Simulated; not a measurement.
## bcc Mo(110) / bcc W(110) interface: transmission and 2AR

How much resistance does one bcc Mo(110) / bcc W(110) interface add to a current across the layers?

Method: plane-wave DFT, PBE, PAW files; ballistic transport by layer matching (Landauer), zero bias; PAW set soft_1, in the first sound run; inputs show where later runs differ.

**1. The starting structure**

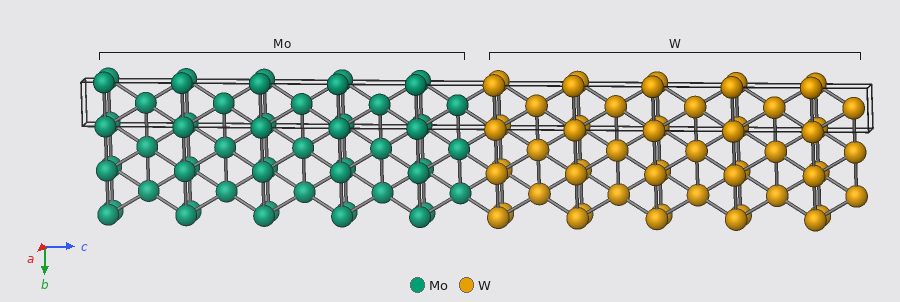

The cell as given, from the side, with the c axis across the page (molybdenum teal, tungsten orange). 1×3×1 cells are drawn. Some periodic images of atoms are drawn too.

The cell holds 20 atoms: 10 Mo and 10 W. Its edges and angles: a = 2.733 Å, b = 2.733 Å, c = 44.632 Å, α = 90.0°, β = 90.0°, γ = 109.5°. It derives from Mo and W. Regions: Mo, 10 atoms (10 Mo); W, 10 atoms (10 W). The structure's axis is c.

**2. Transmission: PBE**

Both metals share one in-plane lattice, the mean of the two, each at its own atomic volume. The two leads are named in the middle of each metal, so that only one of the cell's two interfaces is crossed. The mesh across the current, 48×48, is finer than the density's, because channels open and close sharply across the zone. Energies from -0.27 to 0.27 eV in steps of 0.036 eV cover the slope of the Fermi function at 300 K, so the program can form a conductance.

The input, input.yaml:

```yaml
crystal:
  lattice:
    - [1.57795, -2.2315582907, 0.0]
    - [1.57795, 2.2315582907, 0.0]
    - [0.0, 0.0, 44.6322306762]
  atoms:
    - { symbol: Mo, position: [0.0, 0.0, 0.0224053332] }
    - { symbol: Mo, position: [0.5, 0.5, 0.071982325] }
    - { symbol: Mo, position: [0.0, 0.0, 0.1215593167] }
    - { symbol: Mo, position: [0.5, 0.5, 0.1711363085] }
    - { symbol: Mo, position: [0.0, 0.0, 0.2207133003] }
    - { symbol: Mo, position: [0.5, 0.5, 0.270290292] }
    - { symbol: Mo, position: [0.0, 0.0, 0.3198672838] }
    - { symbol: Mo, position: [0.5, 0.5, 0.3694442756] }
    - { symbol: Mo, position: [0.0, 0.0, 0.4190212673] }
    - { symbol: Mo, position: [0.5, 0.5, 0.4685982591] }
    - { symbol: W, position: [0.0, 0.0, 0.5185982591] }
    - { symbol: W, position: [0.5, 0.5, 0.5690212673] }
    - { symbol: W, position: [0.0, 0.0, 0.6194442756] }
    - { symbol: W, position: [0.5, 0.5, 0.6698672838] }
    - { symbol: W, position: [0.0, 0.0, 0.720290292] }
    - { symbol: W, position: [0.5, 0.5, 0.7707133003] }
    - { symbol: W, position: [0.0, 0.0, 0.8211363085] }
    - { symbol: W, position: [0.5, 0.5, 0.8715593167] }
    - { symbol: W, position: [0.0, 0.0, 0.921982325] }
    - { symbol: W, position: [0.5, 0.5, 0.9724053332] }
kpoints:
  mp_grid: { grid: [14, 14, 1] }
hamiltonian:
  xc: pbe
  pseudopotentials: { kind: paw, paw: { folder: soft_1 } }
scf:
  occupations: { method: fermi_dirac, width: 0.1 }
output:
  transmission:
    leads: [[4, 5], [14, 15]]
    kmesh: [48, 48]
    e_range: [-0.27, 0.27]
    de: 0.036
  write_potential: true
  write_density: true
  volumetric_format: npy
  elf: true
```

Run with:

```console
$ dft run input.yaml --threads 4 --pin off --max-ram 15360MiB --backend cpu --events-out ev --progress --plain --runs-dir out
```

Numbers of over 12 decimals in the logs are rounded to 6 here.

The log of the run:

```text
Engine: dft, aarch64-unknown-linux-gnu
Pseudopotentials: kind: paw
Pseudopotential: Mo, paw, valence charge 14, recommended cutoff 420 eV (normal), soft_1/Mo.paw
Pseudopotential: W, paw, valence charge 14, recommended cutoff 420 eV (normal), soft_1/W.paw
Functional definition: PBE
  parameter kappa = 0.804
  parameter beta = 0.066725
  exchange = pbe_x(kappa = kappa, mu = beta*pi^2/3)
  correlation = pbe_c(beta = beta)
Crystal: 20 atoms, lattice volume = 314.326 Å³
Basis set: ecut = 420 eV, 6251 PW (Γ)
Bands: 168, of which v1, the nominal top of the filled ones, is band 140 counted from 1 (139 counted from 0)
Symmetry: 8 space group operations
Space group: Cmme (ITA 67), of the structure as read, at distance tolerance 6.8e-5 Å
k-points: 57 of 196
Non-local potential: Mo, projectors of the file, l = 0: 3, l = 1: 2, l = 2: 2, l = 3: 1
Non-local potential: W, projectors of the file, l = 0: 3, l = 1: 2, l = 2: 2, l = 3: 1
PAW form: soft (Blöchl's): semilocal exchange-correlation on the pseudo side does not see the compensation charge
PAW one-centre angular grid: Mo, 590 points (default); XC on 64 Gauss nodes
PAW one-centre angular grid: W, 590 points (default); XC on 64 Gauss nodes
Initial density: superposition of atomic densities (chi_scale 0.1, normalization cell, long waves of neutral atoms (reshape's long-wave potential 34.45 eV rms, cloud 3.16 Å wide))
Initial wavefunctions: pseudopotential atomic-orbital guess
Functional: x = pbe(κ = 0.804, μ = 0.219515), c = pbe(β = 0.066725)
SCF iter   1: F=—  HF=-153427.876510 eV  |F-HF|=—  |Δ(HF+E_count)|=         —  Δρ=8.61e-2  dr2=7.83e1  ethr=3.10e-3  ⟨swp⟩=4.4  Hψ=34530  notcnv=0
preconditioner: auto → Kerker (q_TF=auto, 2.676 Å⁻¹)  [metal: Δε(μ)=0.000 eV  Ē_g=5.109 eV  σ=0.100 eV  W_gap=0.00  n_scr=98 (ndim 8)  ℏωp=22.9 eV  f_vac=0.000  D(μ)=10.04/eV (n_scr^D=34)]
SCF iter   2: F=—  HF=-153422.165088 eV  |F-HF|=—  |Δ(HF+E_count)|=    5.71e0  Δρ=4.93e-2  dr2=2.14e1  ethr=3.10e-3  ⟨swp⟩=2.2  Hψ=16309  notcnv=0  defer=77
SCF iter   3: F=—  HF=-153419.838688 eV  |F-HF|=—  |Δ(HF+E_count)|=    2.33e0  Δρ=7.01e-3  dr2=2.36e0  ethr=3.10e-3  ⟨swp⟩=3.8  Hψ=20315  notcnv=0  defer=75
SCF iter   4: F=—  HF=-153419.824343 eV  |F-HF|=—  |Δ(HF+E_count)|=   1.43e-2  Δρ=2.41e-3  dr2=1.40e-1  ethr=8.42e-4  ⟨swp⟩=1.7  Hψ=10487  notcnv=0  defer=45
SCF iter   5: F=—  HF=-153419.820186 eV  |F-HF|=—  |Δ(HF+E_count)|=   4.16e-3  Δρ=3.21e-4  dr2=8.34e-3  ethr=5.00e-5  ⟨swp⟩=1.1  Hψ=9537  notcnv=0  defer=45
SCF iter   6: F=—  HF=-153419.819881 eV  |F-HF|=—  |Δ(HF+E_count)|=   3.05e-4  Δρ=8.88e-5  dr2=3.55e-4  ethr=2.98e-6  ⟨swp⟩=1.1  Hψ=9559  notcnv=0  defer=45
SCF iter   7: F=—  HF=-153419.819873 eV  |F-HF|=—  |Δ(HF+E_count)|=   7.60e-6  Δρ=2.24e-5  dr2=1.23e-5  ethr=1.27e-7  ⟨swp⟩=1.6  Hψ=9827  notcnv=0  defer=45
SCF iter   8: F=—  HF=-153419.819820 eV  |F-HF|=—  |Δ(HF+E_count)|=   5.26e-5  Δρ=4.06e-6  dr2=2.62e-6  ethr=4.40e-9  ⟨swp⟩=1.8  Hψ=10544  notcnv=0  defer=45
SCF iter   9: F=—  HF=-153419.819820 eV  |F-HF|=—  |Δ(HF+E_count)|=   2.40e-8  Δρ=1.27e-6  dr2=2.97e-7  ethr=9.36e-10  ⟨swp⟩=1.0  Hψ=9546  notcnv=0  defer=45
SCF iter  10: F=-153419.819820 eV  HF=-153419.819820 eV  |F-HF|=6.43e-9  |Δ(HF+E_count)|=   4.54e-9  Δρ=2.91e-7  dr2=6.49e-9  ethr=3.57e-11  ⟨swp⟩=5.5  Hψ=15578  notcnv=0
the search or the solves at the SCF's close seem to have found levels that the self-consistency loop had missed (the run counts 1). By its estimate they hold 1.23e-6 electrons. The energies and the density leave them out; if the run goes on with those levels, later outputs use occupations computed again with them
SCF 1 converged in 10 iterations: F = -153419.819820 eV  dr2 = 6.49e-9
  greatest PAW one-centre occupation: 0.999 electrons in one spin orbital (limit 2), on the W atom at site 19 (counted from 0), in its partial waves of l = 0
transmission: 2407 of 24040 steps passed
transmission: 4808 of 24040 steps passed
[...]
transmission: 24040 of 24040 steps passed
SCF converged after 10 iterations
Free energy (F): -153419.819820 eV
Harris-Foulkes:  -153419.819820 eV  (|F-HF|=6.43e-9)
Internal energy: -153419.423697 eV  (E = F + TS)
E sigma→0 (E₀):  -153419.621759 eV
Entropy (-TS):   -0.396123 eV (-19.806 meV/atom)
Fermi energy:    21.822528 eV
--- Per-component energies (eV) ---
  E_band       = -1382.492421
  E_kinetic    = 8443.368800
  E_local      = -13225.499872  (includes V_loc(G=0)·N_el)
  E_nonlocal   = 1225.374104
  E_hartree    = 4955.807574
  E_xc         = -4442.478811
  E_vxc        = -4514.759782  (∫ρ·V_xc dr)
  E_paw        = -117896.604780  (= ΣΔE_a)
  E_vpaw       = -3222.594594  (= ΣTr[D̂ρ^β])
  E_aug_tail   = 0.001964  (compensation charges beyond the density's cutoff)
  E_ewald      = -32479.392675
  E_smearing   = -0.396123  (= −TS)
  E_closure    = -0.000000  (closes the sum)
  Σ components = -153419.819820   (vs F -153419.819820, Δ=0.00e0)
--- Band table (eV; the first three rows and the last of 57) ---
  k-point 0: bands = [... 136 lower, 20.9160, 20.9180, 20.9554, 20.9747, 21.4536, 21.4994, 21.7115, 21.8011, ... 24 higher]
  k-point 1: bands = [... 136 lower, 20.7607, 20.7862, 21.1190, 21.1507, 21.3384, 21.4119, 21.6843, 21.7166, ... 24 higher]
  k-point 2: bands = [... 136 lower, 20.6706, 21.0464, 21.1642, 21.2566, 21.2820, 21.2911, 21.5620, 21.6016, ... 24 higher]
  k-point 56: bands = [... 136 lower, 22.3019, 22.3041, 22.6650, 22.6726, 22.9109, 22.9168, 23.0702, 23.3842, ... 24 higher]
--- Transmission ---
  basis      : 63 plane waves across, 40 finite elements along
  points     : 601, standing for a mesh of 48 x 48
  filling    : by the input's occupations and mesh, since the crystals that have channels conduct as metals do. If one of these is a semiconductor, that mesh has misplaced its level
  energies   : 16 from -0.270000 to 0.270000 eV about the Fermi level, 0.036000 eV apart; the leads are filled to 0.000000 eV, and channels, transmission and decay are at 0.018000 eV
  crystal 0  : Mo1, at the sites [4, 5], period 2.2127 Å, over 22.13 Å; its Hamiltonian steps by up to 2.6 meV
    offset         : up to 0.0000 Å between an atom of the period and one for which it stands
    filled         : 8.7 meV under the level at which it is neutral
    channels       : 1.090278e0 a spin
    conductance    : 1.1924e15 S/m² at 300 K; may be off by some 0.0 % by where its bands' edges are placed, 2.7 % from the k-mesh, 0.3 % from the distance to neutral
    slowest decay  : 0.0266 /Å at (0.3750, 0.1458)
  crystal 1  : W1, at the sites [14, 15], period 2.2505 Å, over 22.50 Å; its Hamiltonian steps by up to 1.4 meV
    offset         : up to 0.0000 Å between an atom of the period and one for which it stands
    filled         : 8.9 meV over the level at which it is neutral
    channels       : 8.151042e-1 a spin
    conductance    : 8.8574e14 S/m² at 300 K; may be off by some 0.0 % by where its bands' edges are placed, 3.3 % from the k-mesh, 0.6 % from the distance to neutral
    slowest decay  : 0.0138 /Å at (0.2917, 0.2917)
  junction   : crystal 0 to crystal 1, 11.66 to 31.72 Å
    transmission   : 7.320197e-1 a spin
    conductance    : 7.9820e14 S/m² at 300 K (8.1131e14 on every other point, 7.9789e14 on every other energy)
    error estimate : 0.0 % from the energy spacing and 0.1 % from band edges of the leads and from resonances (wavevectors taken as independent; lower de), 2.8 % from the k-mesh, 0.5 % from the steps of its leads' Hamiltonians or their offsets (lay more layers), 0.4 % from the distance to neutral
    resistance     : 2.6904e-4 Ω µm² beyond half of each lead's own
```

The job ended after 8 min (4 threads of Arm Neoverse V1, shared host; peak memory 2.6 GiB).

This step gave:

```
free energy                                                                : -153419.8198 eV
energy at zero smearing                                                    : -153419.6218 eV
Fermi energy                                                               : 21.82 eV
cell area                                                                  : 7.043 Å²
step of the lead's potential                                               : 2.6 meV
ballistic conductance of the lead                                          : 1.19e15 S/m²
estimated errors of the lead's conductance                                 : 0, 2.7, 0.3 % (band edges, k-mesh, distance from neutral)
lead conductance per cell                                                  : 1.084 G₀
step of the upper lead's potential                                         : 1.4 meV
ballistic conductance of the upper lead                                    : 8.86e14 S/m²
conductance of the junction                                                : 7.98e14 S/m²
junction conductance per cell                                              : 0.7255 G₀
estimated errors of the junction's conductance                             : 0, 0.1, 2.8, 0.5, 0.4 % (energy step, band edges, k-mesh, leads' steps, distance from neutral)
area resistance that the stack adds (contact term taken off, spin by spin) : 0.2690 fΩ m²
```

Per spin. Transmission, zone mean against energy, zero at the Fermi level:

```csv
energy (eV),"transmission, zone mean"
-0.270,0.718
-0.234,0.724
-0.198,0.717
-0.162,0.707
-0.126,0.705
-0.090,0.706
-0.054,0.702
-0.018,0.718
0.018,0.732
0.054,0.741
0.090,0.747
0.126,0.748
0.162,0.766
0.198,0.860
0.234,0.925
0.270,0.953
```

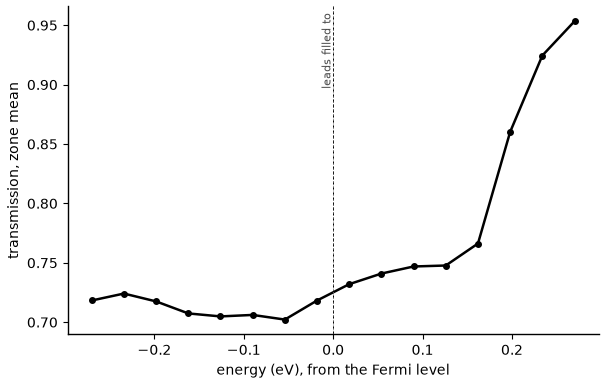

Transmission, zone mean against energy.

Per spin. Table of open channels, zone mean by energy, zero at the Fermi level:

```csv
energy (eV),lead,upper lead
-0.270,1.04,0.768
-0.234,1.05,0.780
-0.198,1.08,0.768
-0.162,1.07,0.761
-0.126,1.08,0.759
-0.090,1.07,0.765
-0.054,1.07,0.768
-0.018,1.07,0.786
0.018,1.09,0.815
0.054,1.11,0.833
0.090,1.12,0.863
0.126,1.15,0.892
0.162,1.19,0.927
0.198,1.31,0.990
0.234,1.35,1.07
0.270,1.39,1.09
```

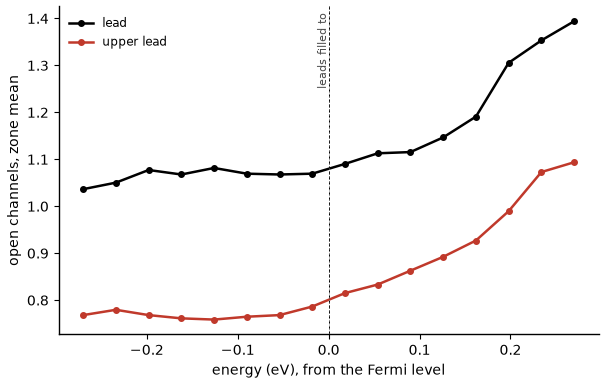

Open channels, zone mean, plotted against energy.

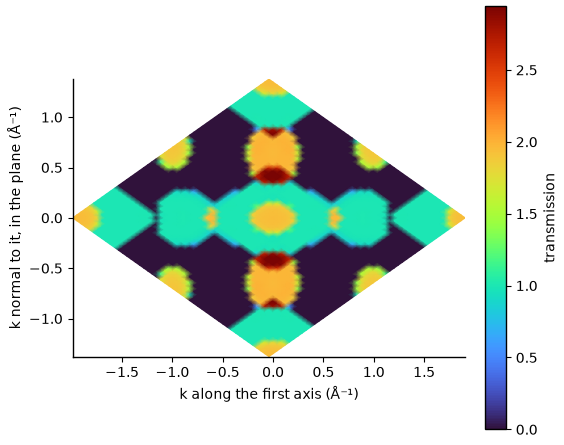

Transmission over k1 and k2. At -0.0180 eV from the Fermi level (the log's summary may quote the solved energy on the other side of it).

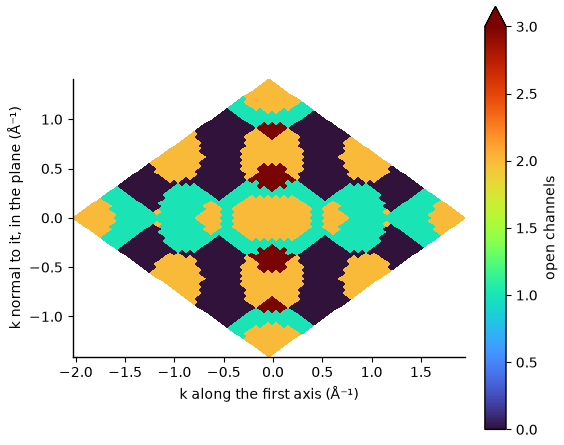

Open channels over k1 and k2. At -0.0180 eV from the Fermi level (the log's summary may quote the solved energy on the other side of it).

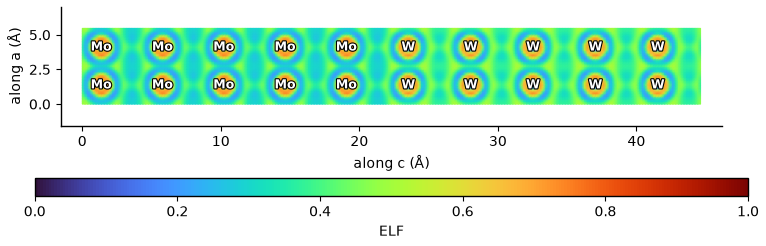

ELF in the ca plane at fractional y = 0.000, with atoms of Mo and W within 0.2 Å of it. It is the smooth field of the valence electrons, not physical close to the nuclei. The map starts off the cell's origin, so that atoms lie inside it.

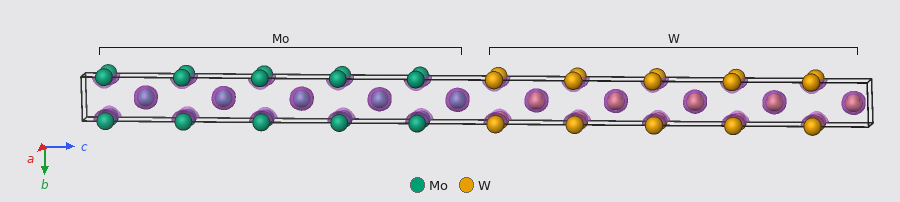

Surface of ELF = 0.66.

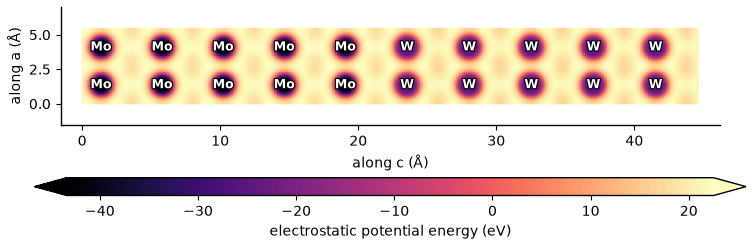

Electrostatic potential energy in the ca plane at fractional y = 0.000, with atoms of Mo and W within 0.2 Å of it. With pseudopotentials it is smooth inside the atoms' cores, unlike the true potential. The map starts off the cell's origin, so that atoms lie inside it.

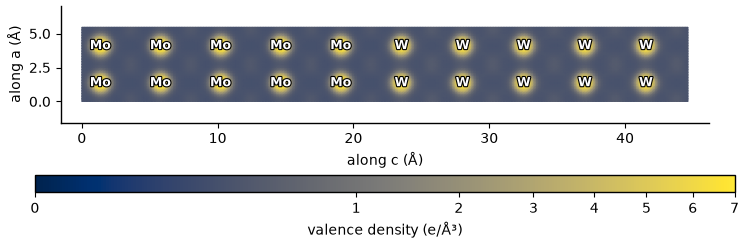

Valence density in the ca plane at fractional y = 0.000, with atoms of Mo and W within 0.2 Å of it. It is the smooth field of the valence electrons, not physical close to the nuclei. The map starts off the cell's origin, so that atoms lie inside it. The colour scale is stretched toward low values.

The larger of the two leads' potential steps is 2.6 meV from period to period, small in itself. The program estimates the junction's conductance to 2.8 % from the k-mesh, 0.4 % from the leads' distance from neutral and 0.5 % from their steps.

**3. Resistance: PBE**

This step: plane-wave DFT, PBE, PAW files; ballistic transport by layer matching (Landauer), zero bias; specific resistance of one interface, 1/T less the mean of the leads' 1/N; PAW set soft_1.

Numbers from this step:

```
area resistance                                           : 0.2702 fΩ m²
T over the leads' mean channel count                      : 0.7671
twice the interface resistance (2AR, or 2AR* for magnets) : 0.5404 fΩ m²
```

Twice the interface resistance is 0.540 fΩ m² here.

By hand, with T and the leads' channels N averaged over the energies near the Fermi level: RA = A (h/2e²)(1/T − ½[1/N₁ + 1/N₂]) = 7.043×10⁻²⁰ m² × 12 906 Ω × (1/0.7234 − ½[1/1.085 + 1/0.8008]) = 0.270 fΩ m².

**4. Transmission: PBE, coarse mesh, least span asked of the mesh across the current 40 Å**

The same cell on a mesh a third as fine shows what a quick run would give. To save time only the energies from -0.06 to 0.06 eV are solved. The mesh is 16×16 and the cutoff, the files' own for this level, 420 eV.

This step: plane-wave DFT, PBE, PAW files; ballistic transport by layer matching (Landauer), zero bias; PAW set soft_1.

Edit input.yaml of step 2 so:

```diff
@@ -36,5 +36,5 @@
     leads: [[4, 5], [14, 15]]
-    kmesh: [48, 48]
-    e_range: [-0.27, 0.27]
-    de: 0.036
+    kmesh: [16, 16]
+    e_range: [-0.06, 0.06]
+    de: 0.04
   write_potential: true
@@ -42,2 +42 @@
   volumetric_format: npy
-  elf: true
```

The log of the run:

```text
[...]
Crystal: 20 atoms, lattice volume = 314.326 Å³
Basis set: ecut = 420 eV, 6251 PW (Γ)
Bands: 168, of which v1, the nominal top of the filled ones, is band 140 counted from 1 (139 counted from 0)
Symmetry: 8 space group operations
[...]
k-points: 57 of 196
[...]
SCF iter   1: F=—  HF=-153427.876510 eV  |F-HF|=—  |Δ(HF+E_count)|=         —  Δρ=8.61e-2  dr2=7.83e1  ethr=3.10e-3  ⟨swp⟩=4.4  Hψ=34530  notcnv=0
[...]
SCF iter  10: F=-153419.819820 eV  HF=-153419.819820 eV  |F-HF|=6.43e-9  |Δ(HF+E_count)|=   4.54e-9  Δρ=2.91e-7  dr2=6.49e-9  ethr=3.57e-11  ⟨swp⟩=5.5  Hψ=15578  notcnv=0
[...]
SCF 1 converged in 10 iterations: F = -153419.819820 eV  dr2 = 6.49e-9
[...]
transmission: 281 of 2774 steps passed
transmission: 555 of 2774 steps passed
[...]
transmission: 2774 of 2774 steps passed
SCF converged after 10 iterations
Free energy (F): -153419.819820 eV
[...]
Internal energy: -153419.423697 eV  (E = F + TS)
E sigma→0 (E₀):  -153419.621759 eV
Entropy (-TS):   -0.396123 eV (-19.806 meV/atom)
Fermi energy:    21.822528 eV
[...]
--- Band table (eV; the first three rows and the last of 57) ---
  k-point 0: bands = [... 136 lower, 20.9160, 20.9180, 20.9554, 20.9747, 21.4536, 21.4994, 21.7115, 21.8011, ... 24 higher]
  k-point 1: bands = [... 136 lower, 20.7607, 20.7862, 21.1190, 21.1507, 21.3384, 21.4119, 21.6843, 21.7166, ... 24 higher]
  k-point 2: bands = [... 136 lower, 20.6706, 21.0464, 21.1642, 21.2566, 21.2820, 21.2911, 21.5620, 21.6016, ... 24 higher]
  k-point 56: bands = [... 136 lower, 22.3019, 22.3041, 22.6650, 22.6726, 22.9109, 22.9168, 23.0702, 23.3842, ... 24 higher]
--- Transmission ---
  basis      : 63 plane waves across, 38 finite elements along
  points     : 73, standing for a mesh of 16 x 16
[...]
channels       : 1.085938e0 a spin
    conductance    : none, the energies end too early or step too widely for 300 K: set another output.transmission.e_range or a lower de, or, where they end at an eighth of basis.ecutwfc, a higher one
    slowest decay  : 0.0742 /Å at (0.3750, 0.1250)
[...]
channels       : 8.359375e-1 a spin
[...]
slowest decay  : 0.0530 /Å at (-0.2500, 0.1250)
  junction   : crystal 0 to crystal 1, 11.66 to 31.72 Å
    transmission   : 7.622269e-1 a spin
[...]
```

The job ended after 77 s (4 threads; peak memory 2.6 GiB; 5 min of CPU time).

The run finished; it serves as a test, and its numbers are not taken as the result.

**5. Resistance: PBE, coarse mesh**

This step: plane-wave DFT, PBE, PAW files; ballistic transport by layer matching (Landauer), zero bias; specific resistance of one interface, 1/T less the mean of the leads' 1/N; PAW set soft_1.

Numbers from this step:

- area resistance: 0.2125 fΩ m²
- T over the leads' mean channel count: 0.8028
- twice the interface resistance (2AR, or 2AR* for magnets): 0.4251 fΩ m²

Twice the interface resistance is 0.425 fΩ m² here, against 0.540 in the first run; 80.3 % of the two leads' mean channel count pass, 76.7 % before.

(Continued in part 2 of 2.)

[Logs are printed without paths, hosts, clocks, repeated set-up lines and the standing remarks that a program may print on its own settings, such as how far it seeks lower states.]

[Hosts, paths, dates, database ids (printed as entryN), source tags and the programs' standing remarks are cut or masked in the printed files.]
